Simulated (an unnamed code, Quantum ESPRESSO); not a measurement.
# F-SnSn-F chair, 1 layer: biaxial strain by an ASE script, part 2 of 2

How do the band edges of F-SnSn-F chair, 1 layer move against the vacuum when the sheet is stretched?

Quantum ESPRESSO 7.5; plane-wave DFT, PBE, GBRV ultrasoft pseudopotentials; geometry by the unnamed code with PAW datasets.

So far: Set-up; Geometry from the unnamed code.

## Step 3: The script

Under ESM bc1 levels count from the vacuum, or from the mean of the two vacuum levels where the sheet has a dipole, so band edges at unlike strains can be compared.

Level of this step: plane-wave DFT, PBE, GBRV ultrasoft pseudopotentials (Quantum ESPRESSO 7.5).

run.py

```python
import json
import numpy as np
from ase import Atoms
from ase.calculators.espresso import Espresso, EspressoProfile

profile = EspressoProfile(command='mpirun -n 4 pw.x -nk 4', pseudo_dir='../pseudo')
pseudopotentials = {'F': 'f_pbe_v1.4.uspp.F.UPF', 'Sn': 'sn_pbe_v1.4.uspp.F.UPF'}
system = {'ecutwfc': 40, 'ecutrho': 200, 'occupations': 'smearing', 'smearing': 'fd', 'degauss': 0.002}


def calculator(name, kpts, **extra):
    data = dict(control=dict(tprnfor=True, verbosity='high', disk_io='none'),
                system=system | extra,
                electrons=dict(conv_thr=1e-09, mixing_beta=0.4, mixing_mode='plain',
                               electron_maxstep=100))
    return Espresso(profile=profile, directory=name, pseudopotentials=pseudopotentials, kpts=kpts, input_data=data)


def centre(atoms):
    z = atoms.positions[:, 2]
    atoms.positions[:, 2] -= (z.max() + z.min()) / 2  # ESM wants the slab about z = 0
    return atoms

sheet = Atoms(
    ['F', 'Sn', 'Sn', 'F'],
    scaled_positions=[
        [0.6666666667, 0.3333333333, 0.3878223433],
        [0.6666666667, 0.3333333333, 0.4867570616],
        [0.3333333333, 0.6666666667, 0.5132429276],
        [0.3333333333, 0.6666666667, 0.6121776675]],
    cell=[
        [5.023865481542, 0.000000000000, 0.000000000000],
        [-2.511932740771, 4.350795132211, 0.000000000000],
        [0.000000000000, 0.000000000000, 19.846666666700]],
    pbc=True)

rows = []
for strain in [-0.03, -0.015, 0.0, 0.015, 0.03]:
    atoms = sheet.copy()
    atoms.set_cell(sheet.cell.array * [[1 + strain], [1 + strain], [1]], scale_atoms=True)
    atoms = centre(atoms)
    atoms.calc = calculator(f's{strain:+.3f}', (12, 12, 1), assume_isolated='esm', esm_bc='bc1', nbnd=25)
    energy = atoms.get_potential_energy()
    levels = np.array([atoms.calc.get_eigenvalues(kpt=i) for i in range(len(atoms.calc.get_ibz_k_points()))])
    top, bottom = levels[:, 20].max(), levels[:, 21].min()
    direct = (levels[:, 21] - levels[:, 20]).min()
    rows.append([strain, energy, top, bottom, direct])
    print(f'strain {strain:+.3f}: E = {energy:.5f} eV, valence top {top:.3f}, conduction bottom {bottom:.3f}, '
          f'gap {bottom - top:.3f}, least direct gap {direct:.3f} eV')

x, energy, top, bottom, direct = np.array(rows).T
area = np.linalg.norm(np.cross(*sheet.cell[:2]))
stiffness = np.polyfit(x, energy, 2)[0] / area * 16.0218  # C11 + C12, heights clamped
print(f'valence and conduction edges move by {np.polyfit(x, top, 1)[0]:.2f} and {np.polyfit(x, bottom, 1)[0]:.2f} eV per unit biaxial strain')
print(f'C11 + C12 with clamped heights: {stiffness:.1f} N/m')
json.dump(dict(rows=rows, stiffness=stiffness), open('result.json', 'w'))
```

On the command line:

```
OMP_NUM_THREADS=1 python run.py
```

Log:

```text
strain -0.030: E = -5657.06102 eV, valence top -7.046, conduction bottom -7.046, gap 0.000, least direct gap 0.000 eV
strain -0.015: E = -5657.09029 eV, valence top -6.995, conduction bottom -6.995, gap 0.000, least direct gap 0.000 eV
strain +0.000: E = -5657.09870 eV, valence top -6.940, conduction bottom -6.940, gap 0.000, least direct gap 0.000 eV
strain +0.015: E = -5657.08950 eV, valence top -6.883, conduction bottom -6.883, gap 0.000, least direct gap 0.000 eV
strain +0.030: E = -5657.06563 eV, valence top -6.824, conduction bottom -6.824, gap 0.000, least direct gap 0.000 eV
valence and conduction edges move by 3.70 and 3.70 eV per unit biaxial strain
C11 + C12 with clamped heights: 28.8 N/m
```

The input that ASE wrote for the first run, and its log:

```
&CONTROL
   verbosity        = 'high'
   tprnfor          = .true.
   disk_io          = 'none'
   pseudo_dir       = '../pseudo'
/
&SYSTEM
   nbnd             = 25
   ecutwfc          = 40
   ecutrho          = 200
   occupations      = 'smearing'
   degauss          = 0.002
   smearing         = 'fd'
   assume_isolated  = 'esm'
   esm_bc           = 'bc1'
   ntyp             = 2
   nat              = 4
   ibrav            = 0
/
&ELECTRONS
   electron_maxstep = 100
   conv_thr         = 1e-09
   mixing_mode      = 'plain'
   mixing_beta      = 0.4
/
&IONS
/
&CELL
/
&FCP
/
&RISM
/
ATOMIC_SPECIES
F 18.998403163 f_pbe_v1.4.uspp.F.UPF
Sn 118.71 sn_pbe_v1.4.uspp.F.UPF

K_POINTS automatic
12 12 1  0 0 0

CELL_PARAMETERS angstrom
4.87314951709574 0.00000000000000 0.00000000000000
-2.43657475854787 4.22027127824467 0.00000000000000
0.00000000000000 0.00000000000000 19.84666666670000

ATOMIC_POSITIONS angstrom
F 2.4365747588 1.4067570926 -2.2263526671  
Sn 2.4365747588 1.4067570926 -0.2628282913  
Sn -0.0000000002 2.8135141856 0.2628278626  
F -0.0000000002 2.8135141856 2.2263526671
```

```text
Program PWSCF v.7.5 starts
[citation notice left out]

     Parallel version (MPI & OpenMP), running on       4 processor cores
     Number of MPI processes:                 4
     Threads/MPI process:                     1

     MPI processes distributed on     1 nodes
[... 1 line left out ...]

Warning: card &CELL ignored
Warning: card &FCP ignored
Warning: card &RISM ignored

     Current dimensions of program PWSCF are:
     Max number of different atomic species (ntypx) = 10
     Max number of k-points (npk) =  40000
     Max angular momentum in pseudopotentials (lmaxx) =  4
     Message from routine setup:
     using ibrav=0 with symmetry is DISCOURAGED, use correct ibrav instead

     K-points division:     npool     =       4
     Subspace diagonalization in iterative solution of the eigenvalue problem:
     a serial algorithm will be used

     G-vector sticks info
     --------------------
     sticks:   dense  smooth     PW     G-vecs:    dense   smooth      PW
     Sum        1159     931    265               131551    94081   14397

     Using Slab Decomposition

     bravais-lattice index     =            0
     lattice parameter (alat)  =       9.2089  a.u.
     unit-cell volume          =    2754.4461 (a.u.)^3
     number of atoms/cell      =            4
     number of atomic types    =            2
     number of electrons       =        42.00
     number of Kohn-Sham states=           25
     kinetic-energy cutoff     =      40.0000  Ry
     charge density cutoff     =     200.0000  Ry
     scf convergence threshold =      1.0E-09
     mixing beta               =       0.4000
     number of iterations used =            8  plain     mixing
     Exchange-correlation=  SLA  PW   PBX  PBC
                           (   1   4   3   4   0   0   0)

     Effective Screening Medium Method
     =================================
     Boundary Conditions: Vacuum-Slab-Vacuum
     total charge in unit cell        =   0.0000
     grid points for fit at edges     =        4

[... 10 lines left out ...]
     PseudoPot. # 1 for F  read from file:
     ../pseudo/f_pbe_v1.4.uspp.F.UPF
     Pseudo is Ultrasoft, Zval =  7.0
     Generated by new atomic code, or converted to UPF format
     Using radial grid of  799 points,  4 beta functions with:
                l(1) =   0
                l(2) =   0
                l(3) =   1
                l(4) =   1
     Q(r) pseudized with  8 coefficients,  rinner =    0.950   0.950   0.950

     PseudoPot. # 2 for Sn read from file:
     ../pseudo/sn_pbe_v1.4.uspp.F.UPF
     Pseudo is Ultrasoft + core correction, Zval = 14.0
     Generated by new atomic code, or converted to UPF format
     Using radial grid of  891 points,  6 beta functions with:
                l(1) =   0
                l(2) =   0
                l(3) =   1
                l(4) =   1
                l(5) =   2
                l(6) =   2
[... 662 lines left out ...]
     estimated scf accuracy    <          1.1E-10 Ry
     smearing contrib. (-TS)   =      -0.00005689 Ry
     internal energy E=F+TS    =    -415.78629579 Ry

     The total energy is F=E-TS. E is the sum of the following terms:
     one-electron contribution =     637.31765716 Ry
     hartree contribution      =    -312.38295678 Ry
     xc contribution           =    -104.66690076 Ry
     ewald contribution        =    -636.05409540 Ry

     convergence has been achieved in  16 iterations

     negative rho (up, down):  2.916E-04 0.000E+00

     Forces acting on atoms (cartesian axes, Ry/au):

     atom    1 type  1   force =     0.00000000    0.00000000   -0.00175855
     atom    2 type  2   force =     0.00000000    0.00000000   -0.00439699
     atom    3 type  2   force =     0.00000000    0.00000000    0.00439699
     atom    4 type  1   force =    -0.00000000    0.00000000    0.00175855
     The non-local contrib.  to forces
     atom    1 type  1   force =     0.00000000    0.00000000    1.43906309
     atom    2 type  2   force =    -0.00000000   -0.00000000   -0.18369426
     atom    3 type  2   force =     0.00000000   -0.00000000    0.18369426
     atom    4 type  1   force =     0.00000000    0.00000000   -1.43906309
     The ionic contribution  to forces
     atom    1 type  1   force =    -0.00000000    0.00000000  -47.23141274
     atom    2 type  2   force =    -0.00000000    0.00000000   -3.57424203
     atom    3 type  2   force =     0.00000000   -0.00000000    3.57424611
     atom    4 type  1   force =     0.00000000   -0.00000000   47.23140866
     The local contribution  to forces
     atom    1 type  1   force =    -0.00000003    0.00000002   45.79057790
     atom    2 type  2   force =    -0.00000004    0.00000002    3.75267952
     atom    3 type  2   force =     0.00000003   -0.00000002   -3.75259822
     atom    4 type  1   force =     0.00000003   -0.00000001  -45.79057835
     The core correction contribution to forces
     atom    1 type  1   force =     0.00000000    0.00000000    0.00000000
     atom    2 type  2   force =    -0.00000000    0.00000000    0.00091163
     atom    3 type  2   force =     0.00000000   -0.00000000   -0.00090495
     atom    4 type  1   force =     0.00000000    0.00000000    0.00000000
     The Hubbard contrib.    to forces
     atom    1 type  1   force =     0.00000000    0.00000000    0.00000000
     atom    2 type  2   force =     0.00000000    0.00000000    0.00000000
     atom    3 type  2   force =     0.00000000    0.00000000    0.00000000
     atom    4 type  1   force =     0.00000000    0.00000000    0.00000000
     The SCF correction term to forces
     atom    1 type  1   force =    -0.00000000    0.00000000    0.00001094
     atom    2 type  2   force =    -0.00000000    0.00000000   -0.00000581
     atom    3 type  2   force =     0.00000000   -0.00000000    0.00000581
     atom    4 type  1   force =     0.00000000   -0.00000000   -0.00001094

     Total force =     0.006697     Total SCF correction =     0.000018
     Message from routine punch:
     Nothing written, as per user request (disk_io='none')

[... 1 line left out ...]

[... 1 line left out ...]

[... 1 line left out ...]

[... 3 lines left out ...]

[... 1 line left out ...]

[... 2 lines left out ...]

[... 1 line left out ...]

[... 1 line left out ...]

=------------------------------------------------------------------------------=
   JOB DONE.
=------------------------------------------------------------------------------=
```

Read from the output:

| Item | Value |
| --- | --- |
| biaxial stiffness | 28.83 N/m |

Band edge from the vacuum level against biaxial strain:

```tsv
biaxial strain (%)	valence top (eV)	conduction bottom (eV)
-3.00	-7.05	-7.05
-1.50	-6.99	-6.99
0.00	-6.94	-6.94
1.50	-6.88	-6.88
3.00	-6.82	-6.82
```

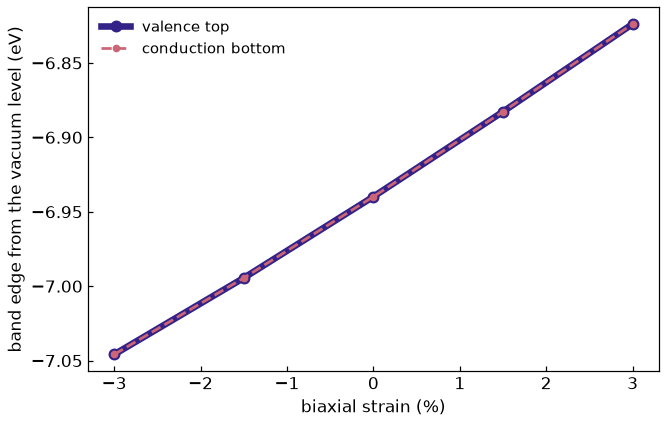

Band edge from the vacuum level, plotted against biaxial strain.

The gap by biaxial strain:

```tsv
biaxial strain (%)	on the mesh (eV)	least direct (eV)
-3.00	0	0
-1.50	0	0
0.00	0	0
1.50	0	0
3.00	0	0
```

The energy over the lowest by biaxial strain:

```tsv
biaxial strain (%)	energy over the lowest (meV)
-3.00	37.7
-1.50	8.42
0.00	0
1.50	9.20
3.00	33.1
```

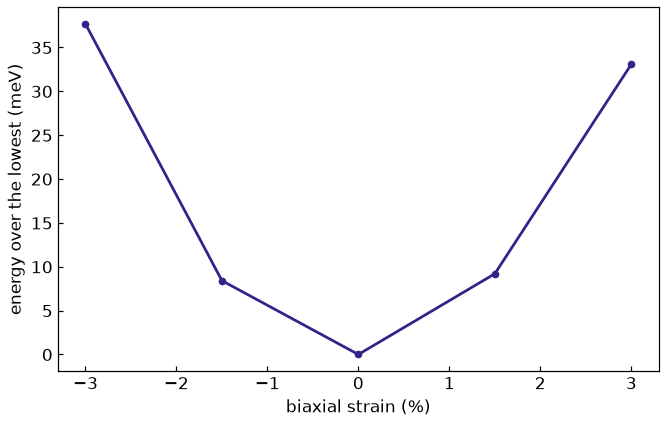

Energy over the lowest against biaxial strain.

## Step 4: Running the series: vdW-DF-cx, GBRV ultrasoft

Level of this step: plane-wave DFT, vdW-DF-cx, GBRV ultrasoft pseudopotentials made under PBE (Quantum ESPRESSO 7.5). input_dft overrides the functional of the files.

run.py, as its differences from the input of step 3:

```diff
@@ -7,3 +7,3 @@
 pseudopotentials = {'F': 'f_pbe_v1.4.uspp.F.UPF', 'Sn': 'sn_pbe_v1.4.uspp.F.UPF'}
-system = {'ecutwfc': 40, 'ecutrho': 200, 'occupations': 'smearing', 'smearing': 'fd', 'degauss': 0.002}
+system = {'ecutwfc': 40, 'ecutrho': 200, 'input_dft': 'vdw-df-cx', 'occupations': 'smearing', 'smearing': 'fd', 'degauss': 0.002}
```

On the command line:

```
OMP_NUM_THREADS=1 python run.py
```

Log:

```text
strain -0.030: E = -5650.26612 eV, valence top -7.109, conduction bottom -7.109, gap 0.000, least direct gap 0.000 eV
strain -0.015: E = -5650.27250 eV, valence top -7.055, conduction bottom -7.055, gap 0.000, least direct gap 0.000 eV
strain +0.000: E = -5650.25983 eV, valence top -6.998, conduction bottom -6.998, gap 0.000, least direct gap 0.000 eV
strain +0.015: E = -5650.23119 eV, valence top -6.939, conduction bottom -6.939, gap 0.000, least direct gap 0.000 eV
strain +0.030: E = -5650.18941 eV, valence top -6.878, conduction bottom -6.878, gap 0.000, least direct gap 0.000 eV
valence and conduction edges move by 3.84 and 3.84 eV per unit biaxial strain
C11 + C12 with clamped heights: 26.1 N/m
```

Numbers from this step:

```
biaxial stiffness : 26.13 N/m
```

Band edge from the vacuum level against biaxial strain:

```tsv
biaxial strain (%)	valence top (eV)	conduction bottom (eV)
-3.00	-7.11	-7.11
-1.50	-7.05	-7.05
0.00	-7.00	-7.00
1.50	-6.94	-6.94
3.00	-6.88	-6.88
```

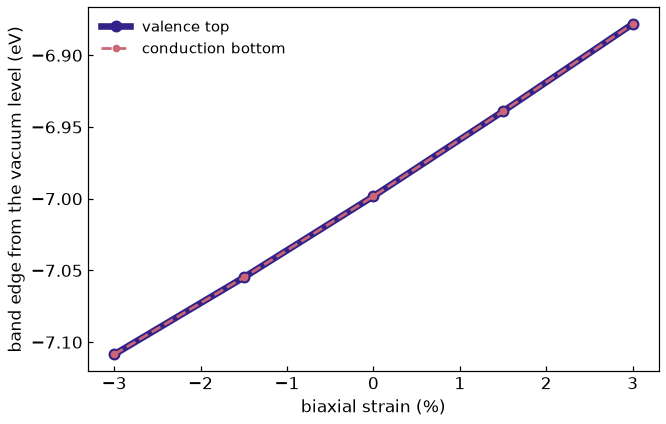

Band edge from the vacuum level against biaxial strain.

Table of gap by biaxial strain:

```tsv
biaxial strain (%)	on the mesh (eV)	least direct (eV)
-3.00	0	0
-1.50	0	0
0.00	0	0
1.50	0	0
3.00	0	0
```

Energy over the lowest against biaxial strain:

```tsv
biaxial strain (%)	energy over the lowest (meV)
-3.00	6.38
-1.50	0
0.00	12.7
1.50	41.3
3.00	83.1
```

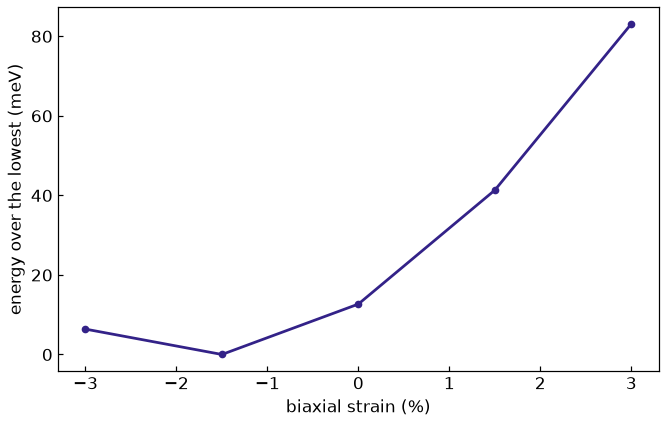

Energy over the lowest against biaxial strain.

## Step 5: A check by hand

Under equal strain ε in the plane, E = A (C11 + C12) ε². From the points at ±1.5 %: d²E/dε² = (8.42 + 9.20 − 2 × 0.00) meV / 0.015² = 78 eV, and 78/(2 × 21.858 Å²) × 16.02 = 29 N/m.

## Step 6: Outcome

```yaml
c11_c12_heights_clamped_pbe_gbrv_ultrasoft: 29 N/m
c11_c12_heights_clamped_vdw_df_cx_gbrv_ultrasoft_made_under_pbe: 26 N/m
```

In words: The sheet's biaxial stiffness comes to 29 N/m (PBE, GBRV ultrasoft). Valence and conduction bands touch at every strain; there is no gap. Heights are clamped under strain, which makes a sheet with several atomic planes too stiff. Zero strain is the PBE cell; under vdW-DF-cx the energy is lowest near -1.8 %, so its stiffness is taken away from its own minimum. Semilocal gaps are too small. Spin-orbit coupling is left out; depending on the atoms that carry the levels of interest, it can split and shift them by tens to hundreds of meV.

[Logs are printed without paths, hosts, clocks, repeated set-up lines and the standing remarks that a program may print on its own settings, such as how far it seeks lower states.]

[Hosts, paths, dates, database ids (printed as entryN), source tags and the programs' standing remarks are cut or masked in the printed files.]

[Maps of the electrostatic potential energy from the unnamed code leave out the sawtooth potential of an applied field or a dipole correction, so their vacuum need not be flat; planar profiles and work functions include it.]
